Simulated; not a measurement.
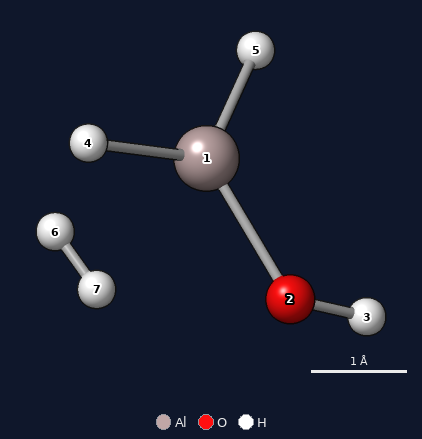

Figure 1. The starting structure (ball-and-stick view, seen at a tilt; atoms are numbered from 1 in the order of the input). Sticks mark near contacts.

**Run report: AlH₅O, nudged elastic band**

System: AlH₅O.
Method: RKS revPBE-D4/def2-SVP.

One setting was made poor on purpose. It belongs to a series of runs on one base structure; here: band between the two ends. Figures and captions count atoms from 1; the log counts them from 0 in places.

## Input
```yaml
crystal:
  periodic: [false, false, false]
  atoms:
    - { symbol: Al, position_ang: [-0.047402, -0.155932, 0.202151] }
    - { symbol: O, position_ang: [-0.04766, -0.606376, 1.877148] }
    - { symbol: H, position_ang: [-0.870445, -0.710111, 2.381273] }
    - { symbol: H, position_ang: [1.390813, -0.122357, -0.480602] }
    - { symbol: H, position_ang: [-1.42726, 0.074164, -0.578529] }
    - { symbol: H, position_ang: [0.1124, 2.337719, 0.525019] }
    - { symbol: H, position_ang: [0.128055, 2.030193, 1.22944] }
basis:
  gaussian: { orbitals: def2-SVP }
hamiltonian:
  xc: revpbe
  dispersion: d4
neb:
  order_check: false
  images: 3
  f_tol: 0.03
  max_iterations: 60
  climbing: true
  final_atoms:
    - { symbol: Al, position_ang: [0.04197884, 0.47489706, -0.15671935] }
    - { symbol: O, position_ang: [-0.01346108, 0.13113667, 1.89576504] }
    - { symbol: H, position_ang: [-0.84733675, -0.31448234, 2.14426757] }
    - { symbol: H, position_ang: [1.37488997, -0.29295303, -0.62137373] }
    - { symbol: H, position_ang: [-1.39010234, -0.21545902, -0.45662028] }
    - { symbol: H, position_ang: [0.08293521, 2.08729307, -0.03548684] }
    - { symbol: H, position_ang: [-0.01040286, 0.97686758, 2.38606759] }
  initial_path:
    images:
      - { positions_ang: [[-0.047402, -0.155932, 0.202151], [-0.04766, -0.606376, 1.877148], [-0.870445, -0.710111, 2.381273], [1.390813, -0.122357, -0.480602], [-1.42726, 0.074164, -0.578529], [0.1124, 2.337719, 0.525019], [0.128055, 2.030193, 1.22944]] }
      - { positions_ang: [[-0.02223004, -0.06658494, 0.09523279], [-0.02391186, -0.32373306, 1.99725152], [-0.88964829, -0.52335742, 2.41284584], [1.37293825, -0.03503308, -0.63489051], [-1.38708255, 0.05708122, -0.68600902], [0.09489206, 2.05278403, 0.57627179], [0.09354344, 1.68614324, 1.3951976]] }
      - { positions_ang: [[0.00294192, 0.02276213, -0.01168542], [-0.00016372, -0.04109012, 2.11735504], [-0.90885159, -0.33660383, 2.44441868], [1.35506349, 0.05229084, -0.78917902], [-1.34690511, 0.03999845, -0.79348905], [0.07738412, 1.76784905, 0.62752457], [0.05903189, 1.34209349, 1.56095519]] }
      - { positions_ang: [[0.02246038, 0.2488296, -0.08420238], [-0.0068124, 0.04502327, 2.00656004], [-0.87809417, -0.32554309, 2.29434313], [1.36497673, -0.12033109, -0.70527637], [-1.36850372, -0.08773028, -0.62505466], [0.08015967, 1.92757106, 0.29601887], [0.02431451, 1.15948053, 1.97351139]] }
      - { positions_ang: [[0.04197884, 0.47489706, -0.15671935], [-0.01346108, 0.13113667, 1.89576504], [-0.84733675, -0.31448234, 2.14426757], [1.37488997, -0.29295303, -0.62137373], [-1.39010234, -0.21545902, -0.45662028], [0.08293521, 2.08729307, -0.03548684], [-0.01040286, 0.97686758, 2.38606759]] }
```

Hardware: 1 thread of Arm Neoverse V1, 24 GiB of memory available, shared host.

Run as:
```bash
dft run input.yaml --threads 1 --pin off --max-ram 2048MiB --backend cpu --events-out ev --progress --plain --runs-dir out
```

## What the program printed
```
Engine: dft, aarch64-unknown-linux-gnu
Functional definition: revPBE
  parameter kappa = 1.245
  parameter beta = 0.06672455060314922
  exchange = pbe_x(kappa = kappa, mu = beta*pi^2/3)
  correlation = pbe_c(beta = beta)
626 factors; their error is unknown
mean field evaluation 1: about -8713.3303 eV, gradient 5.8e1 eV
mean field evaluation 2: about -8653.6667 eV, gradient 1.6e2 eV
mean field evaluation 4: about -8719.6256 eV, gradient 3.9e0 eV
mean field evaluation 8: about -8719.6896 eV, gradient 3.6e-2 eV
mean field evaluation 16: about -8719.6644 eV, gradient 2.6e-5 eV
mean field -8719.66442779 eV, -320.4417573203 hartree, gradient 2.6e-5 eV, S^2 0.000000; 0 other end points of the search recorded, 0 dependent functions left out
the calculation of the forces begins
reference -8719.66447226 eV, -320.4417589546 hartree; 13, 13 occupied and 44, 44 virtual orbitals, 626 factors
626 factors; their error is unknown
mean field -8719.37365659 eV, -320.4310716760 hartree, gradient 2.2e-5 eV, S^2 0.000000; 0 other end points of the search recorded, 0 dependent functions left out
[... from here on the field's lines of each further geometry are left out, up to the last ...]
NEB iter   1: max|band force component| = 2.665e0 eV/Å  barrier→ = 1.4016 eV  barrier← = 1.1143 eV  Δτ_max = 0.1983 Å  (113 SCF iters)
NEB iter   2: max|band force component| = 1.487e0 eV/Å  barrier→ = 0.8541 eV  barrier← = 0.5667 eV  Δτ_max = 0.1203 Å  (74 SCF iters)
NEB iter   3: max|band force component| = 5.359e-1 eV/Å  barrier→ = 0.7884 eV  barrier← = 0.5011 eV  Δτ_max = 0.0541 Å  (74 SCF iters)
NEB iter   4: max|band force component| = 4.089e-1 eV/Å  barrier→ = 0.7689 eV  barrier← = 0.4816 eV  CI = image 2  Δτ_max = 0.1165 Å  (75 SCF iters)
NEB iter   5: max|band force component| = 3.028e-1 eV/Å  barrier→ = 0.7882 eV  barrier← = 0.5008 eV  CI = image 2  Δτ_max = 0.0402 Å  (79 SCF iters)
NEB iter   6: max|band force component| = 1.284e-1 eV/Å  barrier→ = 0.7961 eV  barrier← = 0.5088 eV  CI = image 2  Δτ_max = 0.0140 Å  (75 SCF iters)
NEB iter   7: max|band force component| = 6.856e-2 eV/Å  barrier→ = 0.7942 eV  barrier← = 0.5069 eV  CI = image 2  Δτ_max = 0.0116 Å  (77 SCF iters)
NEB iter   8: max|band force component| = 3.595e-2 eV/Å  barrier→ = 0.7937 eV  barrier← = 0.5064 eV  CI = image 2  Δτ_max = 0.0140 Å  (71 SCF iters)
the calculation of the forces begins
reference -8719.26332404 eV, -320.4270170297 hartree; 13, 13 occupied and 44, 44 virtual orbitals, 626 factors
626 factors; their error is unknown
mean field evaluation 288: about -8718.8490 eV, gradient 2.1e-2 eV
mean field -8718.84898083 eV, -320.4117901975 hartree, gradient 8.4e-6 eV, S^2 0.000000; 1 other end points of the search recorded, 0 dependent functions left out
the calculation of the forces begins
reference -8718.84902658 eV, -320.4117918785 hartree; 13, 13 occupied and 44, 44 virtual orbitals, 626 factors
NEB iter   9: max|band force component| = 2.319e-2 eV/Å  barrier→ = 0.7935 eV  barrier← = 0.5061 eV  CI = image 2  Δτ_max = 0.0000 Å  (147 SCF iters)
```

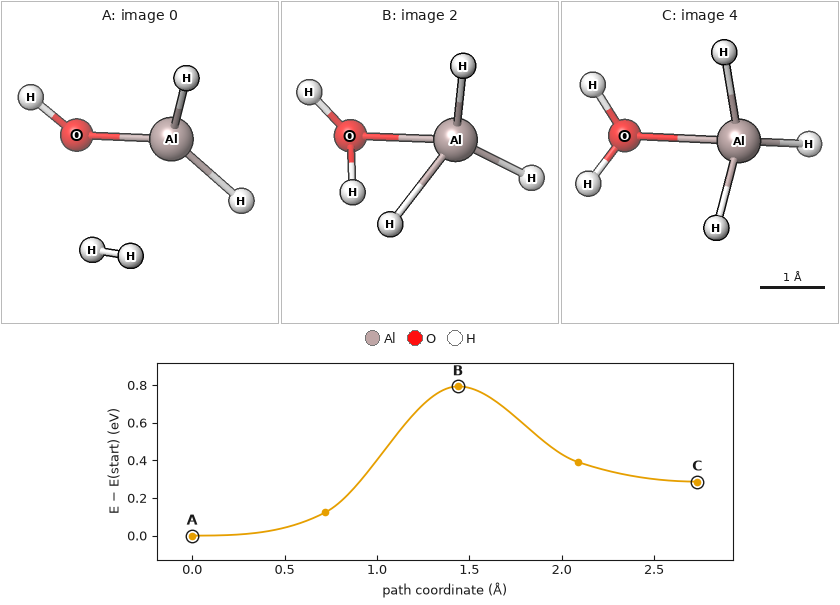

Figure 2. Images of the last band (counted from 0; ball-and-stick, seen at a tilt) above the energy along the path; the line is a cubic interpolation that uses the forces. The highest image is number 2, 0.793 eV above the start and 0.506 eV above the end (the climbing image); the end lies 0.287 eV above the start. The path is 2.73 Å long. The band converged in 9 iterations.

```
Total energy: -8719.09969815 eV, -320.4210038890 hartree
Atom 0 at     0.013699     0.225454    -0.003822 Å, force    -0.001050     0.009910    -0.009853 eV/Å
Atom 1 at     0.016096    -0.030411     1.894949 Å, force    -0.005690    -0.016231    -0.004657 eV/Å
Atom 2 at    -0.832899    -0.255775     2.322160 Å, force     0.006325    -0.004525     0.007452 eV/Å
Atom 3 at     1.419416    -0.107371    -0.673946 Å, force    -0.001559    -0.003428     0.002535 eV/Å
Atom 4 at    -1.421137    -0.035411    -0.659892 Å, force     0.002895    -0.003064     0.001166 eV/Å
Atom 5 at     0.046137     1.870397     0.732177 Å, force     0.007912    -0.006709    -0.006389 eV/Å
Atom 6 at    -0.002811     1.180417     1.544274 Å, force    -0.008833     0.024047     0.009746 eV/Å
Dipole moment:    -0.279505    -0.052592     0.296777 e Å
this run last wrote the band of iteration 9 to [file]
```

## The last band as extended XYZ (Å, eV, eV/Å)
```
7
Properties=species:S:1:pos:R:3:forces:R:3 image=0 energy=-8719.89312
Al   -0.0474   -0.1559    0.2022    0.0009  -0.0049  -0.0039
O    -0.0477   -0.6064    1.8771    0.0067  -0.0020  -0.0013
H    -0.8704   -0.7101    2.3813   -0.0057  -0.0010   0.0044
H     1.3908   -0.1224   -0.4806   -0.0051  -0.0009   0.0010
H    -1.4273    0.0742   -0.5785    0.0039   0.0013  -0.0011
H     0.1124    2.3377    0.5250   -0.0016   0.0025  -0.0002
H     0.1281    2.0302    1.2294    0.0010   0.0049   0.0011
7
Properties=species:S:1:pos:R:3:forces:R:3 image=1 energy=-8719.76980
Al   -0.0185   -0.0617    0.1256   -0.0274  -0.2114   0.0968
O    -0.0047   -0.3621    1.8551   -0.0096  -0.2655  -0.0312
H    -0.8393   -0.3579    2.3522    0.0020  -0.0961   0.0180
H     1.4015   -0.1020   -0.5965   -0.0146   0.0228   0.0497
H    -1.4142    0.0089   -0.6549    0.0040   0.0430   0.0014
H     0.0679    2.1085    0.7341    0.0090   0.1762   0.0198
H     0.0458    1.6136    1.3404    0.0367   0.3310  -0.1545
7
Properties=species:S:1:pos:R:3:forces:R:3 image=2 energy=-8719.09965
Al    0.0137    0.2255   -0.0038   -0.0010   0.0099  -0.0099
O     0.0161   -0.0304    1.8949   -0.0057  -0.0162  -0.0047
H    -0.8329   -0.2558    2.3222    0.0063  -0.0045   0.0075
H     1.4194   -0.1074   -0.6739   -0.0016  -0.0034   0.0025
H    -1.4211   -0.0354   -0.6599    0.0029  -0.0031   0.0012
H     0.0461    1.8704    0.7322    0.0079  -0.0067  -0.0064
H    -0.0028    1.1804    1.5443   -0.0088   0.0240   0.0097
7
Properties=species:S:1:pos:R:3:forces:R:3 image=3 energy=-8719.50099
Al    0.0304    0.3957   -0.1255    0.0071   0.1053  -0.0726
O     0.0082    0.0611    1.9196   -0.0140   0.0355   0.0118
H    -0.8423   -0.2435    2.2952   -0.0028  -0.0242  -0.0266
H     1.4001   -0.2249   -0.6753   -0.0106  -0.0409  -0.0067
H    -1.4051   -0.1554   -0.6017    0.0102  -0.0389   0.0213
H     0.0653    1.9629    0.3672    0.0132   0.0487  -0.1690
H    -0.0182    1.0514    1.9765   -0.0031  -0.0855   0.2420
7
Properties=species:S:1:pos:R:3:forces:R:3 image=4 energy=-8719.60578
Al    0.0420    0.4749   -0.1567    0.0026  -0.0083   0.0061
O    -0.0135    0.1311    1.8958    0.0138  -0.0042  -0.0197
H    -0.8473   -0.3145    2.1443   -0.0074   0.0009   0.0077
H     1.3749   -0.2930   -0.6214   -0.0031   0.0024   0.0016
H    -1.3901   -0.2155   -0.4566   -0.0022  -0.0015  -0.0030
H     0.0829    2.0873   -0.0355    0.0015   0.0064  -0.0006
H    -0.0104    0.9769    2.3861   -0.0052   0.0043   0.0078
```

## Summary

| quantity | value |
| --- | --- |
| outcome | converged |
| highest image above the start | 0.793 eV |
| highest image above the end | 0.506 eV |
| wall time | 34 s |
| peak memory | 0.098 GiB |

## Remarks

A deliberately poor setting: few images. Whether the highest image is a saddle point, and of what order, was not checked.
